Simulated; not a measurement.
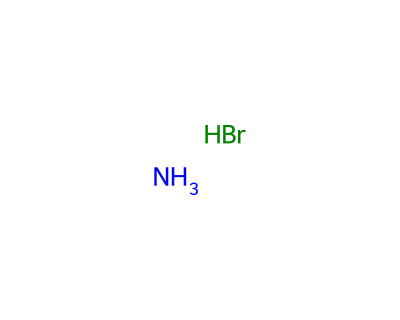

Figure made from data computed with an electronic-structure code.

2D structure.

Q: Write the SMILES.

A: Br.N

Q: Give the formula, hydrogens included.

A: BrH4N.

Run time: the run behind this (6 atoms in its input) needed 10 s (wall time) on 2 threads of Intel Xeon Platinum 8488C. The host was shared, and the program was a development build.
